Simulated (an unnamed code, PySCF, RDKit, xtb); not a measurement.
# C2H4Li−: a search for the lowest isomer, part 2 of 2

Only the formula C2H4Li− is given (charge -1). Aim: find the structure of lowest free energy at 298.15 K, then its properties.

xtb, the unnamed code and PySCF; isolated molecules. The steps go on from the part before.

## Step 11: c150 at CCSD(T)/def2-TZVPPD

input.yaml reads:

```yaml
crystal:
  periodic: [false, false, false]
  atoms:
    - {symbol: C, position_ang: [-0.569074, 1.145620, -0.200282]}
    - {symbol: C, position_ang: [-1.166351, 0.277528, 0.424847]}
    - {symbol: Li, position_ang: [1.049376, -0.942700, -0.351006]}
    - {symbol: H, position_ang: [0.040035, 1.829984, -0.767958]}
    - {symbol: H, position_ang: [0.365216, -2.317252, 0.497103]}
    - {symbol: H, position_ang: [-1.601061, -0.557117, 0.950285]}
    - {symbol: H, position_ang: [2.064057, 0.146266, -1.278891]}
basis:
  gaussian:
    orbitals: def2-TZVPPD.json
total_charge: -1
correlation:
  method: ccsd_t
  frozen_orbitals: {Li: 0, C: 1, H: 0}
```

The basis set def2-TZVPPD is read from a file made from the Basis Set Exchange's data (not shown).

The run is started by

```sh
$ dft run input.yaml --threads 2 --pin off --max-ram 4350MiB --events-out events.jsonl --progress --plain --runs-dir runs
```

Output, shortened:

```text
Warning: RAYON_NUM_THREADS=2 ignored (pool sized by the plan → 2); use --threads N
Functional definition: HF
  name "HF"
[...]
970 factors; integrals over basis functions are off by at most 8.2e-4 eV
[...]
mean field -2324.02125110 eV, -85.4062056999 hartree, gradient 2.8e-6 eV, S^2 0.000000; 0 other end points of the search recorded, 0 dependent functions left out
2 core orbitals not correlated: weight in the atoms' cores, before any rotation towards them, 1.000 or more for the frozen orbitals, at most 0.000 for the correlated occupied ones
reference -2324.02125110 eV, -85.4062056999 hartree; 8, 8 occupied and 154, 154 virtual orbitals, 970 factors
second order -11.01324007 eV of doubles, -0.00000000 eV of singles
cycle   1  -11.36902845 eV  change   -3.6e-1 eV  update   9.0e-2
[...]
cycle  10  -11.87345766 eV  change    1.3e-5 eV  update   9.0e-6
perturbative correction -0.50082786 eV, -0.0184050844 hartree
Total energy: -2336.39553663 eV, -85.8609523052 hartree
```

Wall time 17 s (2 threads of Arm Neoverse V1, shared host); peak memory 1.3 GiB.

## Step 12: Putting it together

Energies in kcal/mol from c066ar; G adds the thermal terms to the CCSD(T)/def2-TZVPPD energy.

```csv
label,SMILES,spin,BLYP-D3(BJ)/def2-SVPD,HF/def2-TZVPPD,MP2/def2-TZVPPD,CCSD(T)/def2-TZVPPD,G,share at equilibrium,T1
c066ar,[LiH][CH][CH2] ‡,singlet,0.0,0.0,0.0,0.0,0.0,100.0 %,0.013
c150,[CH][CH].[LiH2] ‡,singlet,41.3,41.2,40.8,41.6,36.4,< 0.1 %,0.012
```

‡ marks the bonded skeleton alone, with all bonds drawn single: no Lewis structure was assigned that passes a check against the bond lengths.

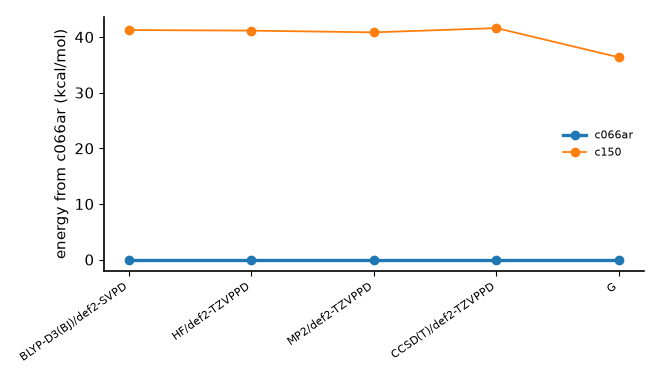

The finalists at each level, measured from c066ar.

Lowest found: c066ar, `[LiH][CH][CH2]` ‡, a singlet of point group Cs. Bond lengths: C1–C2 1.364 Å, C1–Li3 2.073 Å, Li3–H4 1.731 Å, C1–H5 1.122 Å, C2–H6 1.110 Å, C2–H7 1.117 Å. Angles: C2–C1–Li3 125.0°, C1–C2–H6 121.9°, C1–C2–H7 125.4°, C2–C1–H5 109.9°, Li3–C1–H5 125.0°, C1–Li3–H4 179.5°, H6–C2–H7 112.7°.

```xyz
7

C    -0.4691   -1.4192   -1.0815
C     0.4665   -0.4272   -1.1225
Li   -1.0122   -2.4722    0.6193
H    -1.4751   -3.3594    2.0323
H    -0.9009   -1.5806   -2.1046
H     1.0197   -0.1053   -0.2159
H     0.7647    0.1447   -2.0344
```

‡ marks the bonded skeleton alone, with all bonds drawn single: no Lewis structure was assigned that passes a check against the bond lengths.

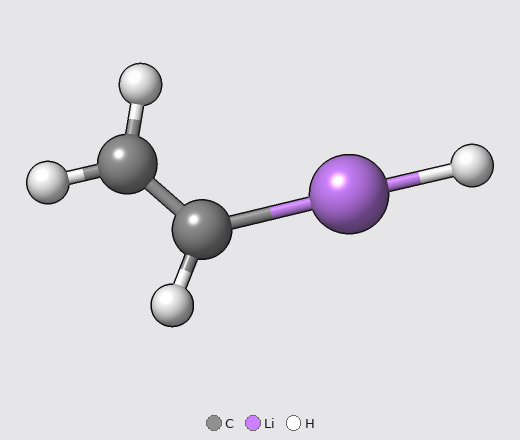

The lowest structure found, seen from a chosen angle (carbon grey, lithium purple, hydrogen white).

## Step 13: Density, orbitals and dipole (PBE0/def2-TZVPD)

input.yaml reads:

```yaml
crystal:
  periodic: [false, false, false]
  atoms:
    - {symbol: C, position_ang: [-0.469061, -1.419178, -1.081540]}
    - {symbol: C, position_ang: [0.466458, -0.427246, -1.122497]}
    - {symbol: Li, position_ang: [-1.012161, -2.472203, 0.619315]}
    - {symbol: H, position_ang: [-1.475125, -3.359358, 2.032276]}
    - {symbol: H, position_ang: [-0.900922, -1.580622, -2.104613]}
    - {symbol: H, position_ang: [1.019710, -0.105256, -0.215894]}
    - {symbol: H, position_ang: [0.764711, 0.144692, -2.034361]}
basis:
  gaussian:
    orbitals: def2-TZVPD
total_charge: -1
hamiltonian:
  xc: {name: PBE0}
output:
  forces: true
  orbitals: {seedname: orbitals}
```

The run is started by

```sh
$ dft run input.yaml --threads 2 --pin off --max-ram 4350MiB --events-out events.jsonl --progress --plain --runs-dir runs
```

Output, shortened:

```text
Warning: RAYON_NUM_THREADS=2 ignored (pool sized by the plan → 2); use --threads N
Functional definition: PBE0
  name "PBE0"
[...]
717 factors; their error is unknown
[...]
mean field -2339.97814259 eV, -85.9926106459 hartree, gradient 1.9e-5 eV, S^2 0.000000; 0 other end points of the search recorded, 0 dependent functions left out
[...]
reference -2339.97820531 eV, -85.9926129508 hartree; 10, 10 occupied and 117, 117 virtual orbitals, 717 factors
Total energy: -2339.97820531 eV, -85.9926129508 hartree
Atom 0 at    -0.469061    -1.419178    -1.081540 Å, force     0.536460     0.658122    -0.336644 eV/Å
Atom 1 at     0.466458    -0.427246    -1.122497 Å, force    -0.330334    -0.333080    -0.043786 eV/Å
Atom 2 at    -1.012161    -2.472203     0.619315 Å, force     0.006452     0.013482    -0.023545 eV/Å
Atom 3 at    -1.475125    -3.359358     2.032276 Å, force    -0.003865    -0.004244     0.000681 eV/Å
Atom 4 at    -0.900922    -1.580622    -2.104613 Å, force     0.197292     0.098013     0.380931 eV/Å
Atom 5 at     1.019710    -0.105256    -0.215894 Å, force    -0.251049    -0.159501    -0.365764 eV/Å
Atom 6 at     0.764711     0.144692    -2.034361 Å, force    -0.154956    -0.272792     0.388127 eV/Å
Dipole moment:     0.645811     1.042217    -1.284509 e Å
```

It took 1.5 s on 2 threads of Arm Neoverse V1, shared host.

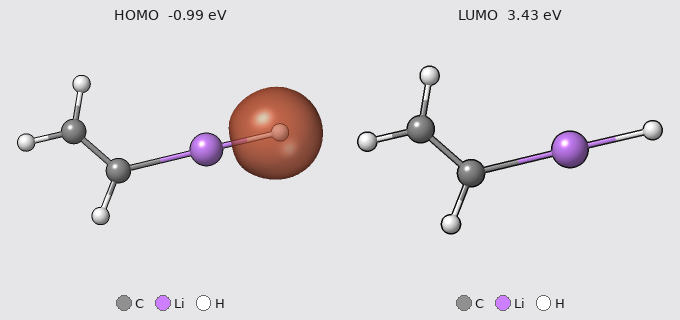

Frontier orbitals of this run, surfaces at ±0.2 Å^-3/2.

## Step 14: Frequencies after a tight-binding relaxation (GFN2-xTB)

start.xyz reads:

```xyz
7
c066ar
C     -0.469061    -1.419178    -1.081540
C      0.466458    -0.427246    -1.122497
Li    -1.012161    -2.472203     0.619315
H     -1.475125    -3.359358     2.032276
H     -0.900922    -1.580622    -2.104613
H      1.019710    -0.105256    -0.215894
H      0.764711     0.144692    -2.034361
```

The run is started by

```sh
$ xtb start.xyz --gfn 2 --ohess tight --chrg -1
```

Output, shortened:

```text
* xtb version 6.7.1
[...]
          :  # basis functions                  16          :
[...]
          :  # electrons                        14          :
[...]
          :  Hamiltonian                  GFN2-xTB          :
[...]
          :  net charge                         -1          :
          :  unpaired electrons                  0          :
[...]
   *** convergence criteria satisfied after 13 iterations ***
[...]
   *** GEOMETRY OPTIMIZATION CONVERGED AFTER 16 ITERATIONS ***
[...]
   *** convergence criteria satisfied after 3 iterations ***
[...]
         ::                     SUMMARY                     ::
         :::::::::::::::::::::::::::::::::::::::::::::::::::::
         :: total energy              -6.707156639636 Eh    ::
         :: gradient norm              0.000649624829 Eh/a0 ::
         :: HOMO-LUMO gap              4.108184359105 eV    ::
         ::.................................................::
         :: SCC energy                -6.810202777473 Eh    ::
         :: -> isotropic ES            0.131883583258 Eh    ::
         :: -> anisotropic ES          0.013813242354 Eh    ::
         :: -> anisotropic XC          0.002202783309 Eh    ::
         :: -> dispersion             -0.004080945365 Eh    ::
         :: repulsion energy           0.103046137837 Eh    ::
         :: add. restraining           0.000000000000 Eh    ::
         :: total charge              -1.000000000000 e     ::
         :::::::::::::::::::::::::::::::::::::::::::::::::::::
[...]
         7        2.0000           -0.1111363              -3.0242 (HOMO)
         8                          0.0398366               1.0840 (LUMO)
[...]
     #   Z          covCN         q      C6AA      α(0)
     1   6          2.664    -0.282    35.770     9.786
     2   6          3.411    -0.086    25.702     7.795
     3   3          2.281     0.198    41.300    19.437
     4   1          0.810    -0.482   104.251    16.033
     5   1          0.921    -0.120     6.324     3.933
     6   1          1.045    -0.094     5.337     3.608
     7   1          0.921    -0.133     6.871     4.100
[...]
          | TOTAL ENERGY               -6.707156639636 Eh   |
          | TOTAL ENTHALPY             -6.660140853361 Eh   |
          | TOTAL FREE ENERGY          -6.691740621490 Eh   |
          | GRADIENT NORM               0.000649598742 Eh/α |
[...]
```

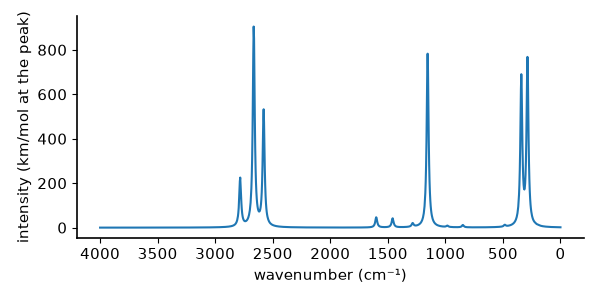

Harmonic infrared spectrum, unscaled, lines broadened by 10 cm⁻¹.

## Step 15: Electronic excitations (TD-CAM-B3LYP/def2-SVPD)

An in-house driver calls PySCF's response routines at TD-CAM-B3LYP/def2-SVPD; it has no typed input.

Output:

```text
coarse grid: 5728 points
cycle   1  E = -85.8887241132  dE = -2.028e-01  |g| = 4.291e-01  |ddm| = 2.816e+00
cycle   2  E = -85.9000813867  dE = -1.136e-02  |g| = 4.477e-01  |ddm| = 1.494e+00
cycle   3  E = -85.9594066401  dE = -5.933e-02  |g| = 5.125e-02  |ddm| = 6.740e-01
cycle   4  E = -85.9600756033  dE = -6.690e-04  |g| = 2.767e-02  |ddm| = 9.053e-02
cycle   5  E = -85.9602857129  dE = -2.101e-04  |g| = 3.902e-03  |ddm| = 4.194e-02
cycle   6  E = -85.9602968635  dE = -1.115e-05  |g| = 9.312e-04  |ddm| = 2.317e-02
cycle   7  E = -85.9602974521  dE = -5.886e-07  |g| = 2.229e-04  |ddm| = 6.626e-03
final grid: 54752 points
cycle   8  E = -85.9716540529  dE = -3.200e-05  |g| = 2.340e-03  |ddm| = 3.736e-02
cycle   9  E = -85.9716546808  dE = -6.279e-07  |g| = 1.984e-03  |ddm| = 6.160e-03
cycle  10  E = -85.9716557980  dE = -1.117e-06  |g| = 3.073e-04  |ddm| = 2.710e-03
cycle  11  E = -85.9716558207  dE = -2.275e-08  |g| = 1.916e-04  |ddm| = 5.690e-04
cycle  12  E = -85.9716558305  dE = -9.786e-09  |g| = 2.992e-05  |ddm| = 3.064e-04
cycle  13  E = -85.9716558310  dE = -4.475e-10  |g| = 6.723e-06  |ddm| = 1.156e-04
converged SCF energy = -85.9716558310

Static polarisability (au): isotropic 68.729, principal 60.152 64.850 81.184

Singlet excitations
state   eV       nm        f      main configurations
  1   4.1411    299.4   0.13866   H->L+1 0.94
  2   4.1700    297.3   0.05368   H->L+2 0.75, H-1->L+2 0.13, H-1->L+5 0.10
  3   4.2493    291.8   0.01377   H-1->L 0.85
  4   4.4357    279.5   0.12983   H-1->L+2 0.51, H-1->L+5 0.24, H->L+2 0.23
  5   4.4461    278.9   0.00016   H->L 0.91
  6   4.5691    271.4   0.03002   H-1->L+1 0.94
  7   4.9441    250.8   0.17329   H->L+3 0.92
  8   5.0246    246.8   0.00805   H-1->L+5 0.58, H-1->L+2 0.34

Triplet excitations (Tamm-Dancoff, eV): 3.6538 3.6976 3.9211
```

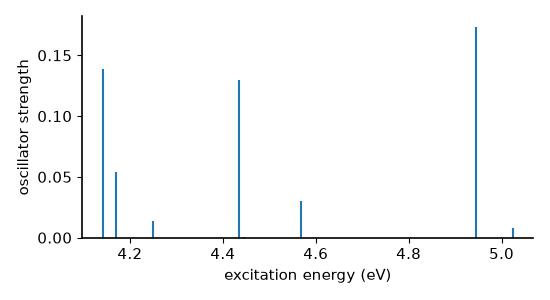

Vertical excitations as sticks.

The roots found:

```csv
excited state,energy (eV),strength
1,4.141,0.1387
2,4.170,0.0537
3,4.249,0.0138
4,4.436,0.1298
5,4.446,0.0002
6,4.569,0.0300
7,4.944,0.1733
8,5.025,0.0080
```

## Step 16: NMR shieldings (GIAO PBE0/pcSseg-1)

An in-house driver calls PySCF's response routines at GIAO PBE0/pcSseg-1; it has no typed input.

Output:

```text
coarse grid: 5728 points
cycle   1  E = -85.8546382405  dE = -1.461e-01  |g| = 4.864e-01  |ddm| = 1.998e+00
cycle   2  E = -85.8110292421  dE =  4.361e-02  |g| = 6.389e-01  |ddm| = 1.729e+00
cycle   3  E = -85.9384440366  dE = -1.274e-01  |g| = 9.935e-02  |ddm| = 1.032e+00
cycle   4  E = -85.9409587521  dE = -2.515e-03  |g| = 4.196e-02  |ddm| = 1.092e-01
cycle   5  E = -85.9414180370  dE = -4.593e-04  |g| = 6.132e-03  |ddm| = 4.303e-02
cycle   6  E = -85.9414362374  dE = -1.820e-05  |g| = 5.087e-04  |ddm| = 1.125e-02
cycle   7  E = -85.9414363464  dE = -1.090e-07  |g| = 1.266e-04  |ddm| = 1.284e-03
final grid: 54752 points
cycle   8  E = -85.9487259611  dE = -3.984e-05  |g| = 5.339e-03  |ddm| = 1.838e-02
cycle   9  E = -85.9487224021  dE =  3.559e-06  |g| = 6.489e-03  |ddm| = 1.417e-02
cycle  10  E = -85.9487343408  dE = -1.194e-05  |g| = 7.897e-04  |ddm| = 7.492e-03
cycle  11  E = -85.9487344774  dE = -1.366e-07  |g| = 3.329e-04  |ddm| = 8.092e-04
cycle  12  E = -85.9487345073  dE = -2.986e-08  |g| = 2.030e-05  |ddm| = 3.059e-04
cycle  13  E = -85.9487345075  dE = -1.681e-10  |g| = 3.702e-06  |ddm| = 4.496e-05
converged SCF energy = -85.9487345075

GIAO shielding tensors (ppm)
atom      isotropic    diamagn.    paramagn.     s11        s22        s33       span
  0 C      -22.603     247.502    -270.105   -216.587    -29.937    178.715    395.302
  1 C       55.281     255.000    -199.719    -73.198     99.134    139.907    213.105
  2 Li      87.208     102.180     -14.973     77.216     79.176    105.230     28.014
  3 H       26.506      26.982      -0.476     25.424     25.595     28.499      3.075
  4 H       23.347      29.708      -6.361     14.584     27.001     28.456     13.872
  5 H       25.745      32.466      -6.722     24.175     24.910     28.149      3.973
  6 H       24.787      30.321      -5.533     21.333     23.766     29.262      7.928
```

Isotropic shieldings (absolute, not shifts):

```csv
atoms,shielding (ppm)
C1,-22.6
C2,55.3
Li3,87.2
H4,26.51
H5,23.35
H6,25.74
H7,24.79
```

## Step 17: One electron fewer at the same geometry (PBE0/def2-TZVPD)

Edit input.yaml of step 13 so:

```diff
@@ -11,9 +11,4 @@
 basis:
-  gaussian:
-    orbitals: def2-TZVPD
-total_charge: -1
-hamiltonian:
-  xc: {name: PBE0}
-output:
-  forces: true
-  orbitals: {seedname: orbitals}
+  gaussian: {orbitals: def2-TZVPD}
+magnetization: {spin_polarized: true, initial_magnetization: 1}
+hamiltonian: {xc: pbe0}
```

The run is started by

```sh
$ dft run input.yaml --threads 2 --pin off --max-ram 4350MiB --events-out events.jsonl --progress --plain --runs-dir runs
```

Output:

```text
Warning: RAYON_NUM_THREADS=2 ignored (pool sized by the plan → 2); use --threads N
[... 2 set-up lines as earlier in the session ...]
  parameter a = 0.25
  parameter kappa = 0.804
  parameter beta = 0.06672455060314922
  exchange = (1 - a)*pbe_x(kappa = kappa, mu = beta*pi^2/3) + a*exact_x
  correlation = pbe_c(beta = beta)
717 factors; their error is unknown
mean field evaluation 1: about -2328.8514 eV, gradient 3.8e1 eV
mean field evaluation 2: about -2291.9012 eV, gradient 7.3e1 eV
mean field evaluation 4: about -2336.6024 eV, gradient 5.8e0 eV
mean field evaluation 8: about -2336.7708 eV, gradient 1.8e-1 eV
mean field evaluation 16: about -2337.0352 eV, gradient 3.4e-1 eV
mean field -2337.03975028 eV, -85.8846267205 hartree, gradient 1.4e-5 eV, S^2 0.772242; 2 other end points of the search recorded, 0 dependent functions left out
reference -2337.03980525 eV, -85.8846287404 hartree; 10, 9 occupied and 117, 118 virtual orbitals, 717 factors
Total energy: -2337.03980525 eV, -85.8846287404 hartree
```

Wall time 3.6 s (2 threads of Arm Neoverse V1, shared host).

Difference from the parent: 2.94 eV.

## Step 18: The triplet at the same geometry (PBE0/def2-TZVPD)

Edit input.yaml of step 17 so:

```diff
@@ -11,4 +11,9 @@
 basis:
-  gaussian: {orbitals: def2-TZVPD}
-magnetization: {spin_polarized: true, initial_magnetization: 1}
-hamiltonian: {xc: pbe0}
+  gaussian:
+    orbitals: def2-TZVPD
+total_charge: -1
+magnetization:
+  spin_polarized: true
+  initial_magnetization: 2
+hamiltonian:
+  xc: pbe0
```

The run is started by

```sh
$ dft run input.yaml --threads 2 --pin off --max-ram 4350MiB --events-out events.jsonl --progress --plain --runs-dir runs
```

Output, shortened:

```text
Warning: RAYON_NUM_THREADS=2 ignored (pool sized by the plan → 2); use --threads N
[... 7 set-up lines as earlier in the session ...]
717 factors; their error is unknown
mean field evaluation 1: about -2334.4386 eV, gradient 1.7e1 eV
mean field evaluation 2: about -2333.4710 eV, gradient 2.2e1 eV
mean field evaluation 4: about -2336.3889 eV, gradient 2.7e0 eV
mean field evaluation 8: about -2336.4627 eV, gradient 2.5e-1 eV
mean field evaluation 16: about -2336.4657 eV, gradient 1.3e-3 eV
mean field evaluation 32: about -2336.0693 eV, gradient 4.7e0 eV
mean field evaluation 64: about -2336.3647 eV, gradient 1.1e0 eV
mean field -2336.46570631 eV, -85.8635309937 hartree, gradient 4.3e-6 eV, S^2 2.005762; 9 other end points of the search recorded, 0 dependent functions left out
reference -2336.46575877 eV, -85.8635329216 hartree; 11, 9 occupied and 116, 118 virtual orbitals, 717 factors
Total energy: -2336.46575877 eV, -85.8635329216 hartree
```

Wall time 13 s (2 threads of Arm Neoverse V1, shared host).

It lies 3.51 eV above the singlet.

## Step 19: Stability of the closed-shell solution (PBE0/def2-SVP)

input.xyz reads:

```xyz
7
C2H4Li
C     -0.469061    -1.419178    -1.081540
C      0.466458    -0.427246    -1.122497
Li    -1.012161    -2.472203     0.619315
H     -1.475125    -3.359358     2.032276
H     -0.900922    -1.580622    -2.104613
H      1.019710    -0.105256    -0.215894
H      0.764711     0.144692    -2.034361
```

input.py reads:

```python
# [LiH-][CH]=C
from pyscf import gto, dft

mol = gto.M(
    atom='input.xyz',
    verbose=3,
    charge=-1,
    basis='def2-svp',
    spin=0,
    max_memory=3100,
)

myscf = dft.RKS(mol)
myscf.xc = 'pbe0'
myscf = myscf.density_fit(auxbasis='def2-universal-jkfit')
myscf.max_cycle = 100
myscf.grids.level = 3
myscf.kernel()
if not myscf.converged:
    myscf = myscf.newton().run(myscf.mo_coeff, myscf.mo_occ)

e_tot = myscf.e_tot
print('E = %.10f Eh' % e_tot)
mo_i, mo_e, stable_i, stable_e = myscf.stability(internal=True, external=True, return_status=True)
print('stable: internal', stable_i, 'external', stable_e)
```

The run is started by

```sh
$ OMP_NUM_THREADS=2 python input.py
```

Output:

```text
converged SCF energy = -85.8953167479334
E = -85.8953167479 Eh
<class 'pyscf.df.df_jk.DFRKS'> wavefunction is stable in the internal stability analysis
<class 'pyscf.df.df_jk.DFRKS'> wavefunction is stable in the real -> complex stability analysis
<class 'pyscf.df.df_jk.DFRKS'> wavefunction is stable in the RHF/RKS -> UHF/UKS stability analysis
stable: internal True external True
```

## Step 20: Outcome

The summary covers parts 1 to 2.

| quantity | value |
| --- | --- |
| lowest structure found | [LiH][CH][CH2] ‡, singlet, Cs |
| next finalist | [CH][CH].[LiH2] ‡, singlet, 36.4 kcal/mol higher in G |
| share at equilibrium, among the finalists | 100.0 % |
| funnel | 15 starts, 11 minima at GFN2-xTB, 9 screening runs, 1 rescued, 3 relaxed, 2 ranked |
| harmonic wavenumbers, lowest and highest (BLYP-D3(BJ)/def2-SVPD) | 116 and 2932 cm⁻¹ |
| rotational constants, same geometry | 1.805, 0.2799, 0.2423 cm⁻¹ |
| HOMO energy (PBE0/def2-TZVPD) | -0.99 eV |
| LUMO energy (PBE0/def2-TZVPD) | 3.43 eV |
| HOMO–LUMO gap (to an unbound level, set by the basis) (PBE0/def2-TZVPD) | 4.42 eV |
| lowest excitation (TD-CAM-B3LYP/def2-SVPD) | 4.14 eV (f = 0.139) |
| strongest of the states computed, same level | 4.94 eV (f = 0.173) |
| lowest triplet excitation, same level, Tamm-Dancoff | 3.65 eV |
| vertical detachment energy | 2.94 eV |
| vertical triplet less singlet | +3.51 eV |

In words: The lowest structure found is `[LiH][CH][CH2]` ‡. Among the finalists first place is clear (36.4 kcal/mol); structures outside the list aren't covered. BLYP-D3(BJ)/def2-SVPD, HF/def2-TZVPPD and MP2/def2-TZVPPD already put its bonding pattern lowest among the structures in one piece. In an anion, excitations above the detachment energy lie in the continuum and hang on the basis, so they needn't be bound states. The search is not exhaustive (a finite list of starts, one conformer a finalist), so a lower isomer can't be ruled out. Patterns outside the rules of the enumeration were met only by chance.

‡ marks the bonded skeleton alone, with all bonds drawn single: no Lewis structure was assigned that passes a check against the bond lengths.
